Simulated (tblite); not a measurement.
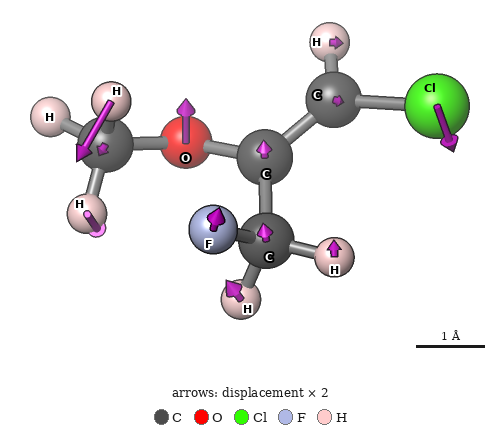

A relaxation of C$_{4}$H$_{6}$ClFO. The starting structure is drawn; purple arrows show the displacements, magnified 2 times. The two geometries are superimposed by the best rigid fit.

Style: ball-and-stick. Shown at a tilt.

Method: GFN2-xTB geometry optimisation, gas phase in tblite. 

Describe the change and its energy.

Over 75 geometry steps the energy falls by 2.83 kcal/mol. An H atom moves most after the best rigid fit: 0.53 Å. By element the largest moves are H 0.53 Å, Cl 0.45 Å, O 0.41 Å, F 0.23 Å, C 0.16 Å. Among the contacts that change: C–O 1.413 → 1.362 Å, C–F 1.358 → 1.378 Å, C–O 1.425 → 1.416 Å, C–C 1.500 → 1.506 Å. Bond angles that change, for instance: C–O–C 112.3° → 118.9°, O–C–C 117.1° → 120.5°, C–C–C 126.2° → 122.9°. Groups turn about C–O by about 30°.

Cost: the GFN2-xTB geometry optimisation behind this (13 atoms in its input) needed 0.69 s of wall time on one thread of Arm Neoverse N1, with a peak memory of 0.18 GiB. The host was shared, so the time is rough.
